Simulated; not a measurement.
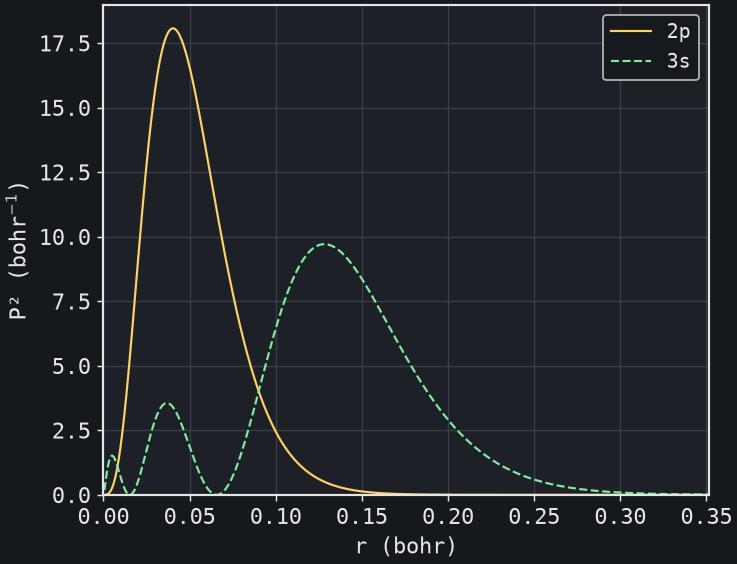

System: the neptunium ion Np⁸¹⁺, configuration [Ne] 3s2. All numbers are computed, not measured: scalar-relativistic Kohn-Sham, exchange-only LDA, spin-polarised, spherical densities, point nucleus (the in-house radial solver).

```
Z 93
configuration [Ne] 3s2
relativity scalar-relativistic
functional lda,
spin polarised
nucleus point
c 137.035999084
```

The plot shows the radial probability densities P² of 3s and 2p.

### What does the plot show?

2p: outer maximum at 0.0403 bohr, ⟨r⟩ = 0.0519 bohr, 0 nodes, eigenvalue −26.27 keV; 3s: outer maximum at 0.128 bohr, ⟨r⟩ = 0.135 bohr, 2 nodes, eigenvalue −12.30 keV.

Cost: the run behind this needed 0.1 s on one thread (processor not recorded).
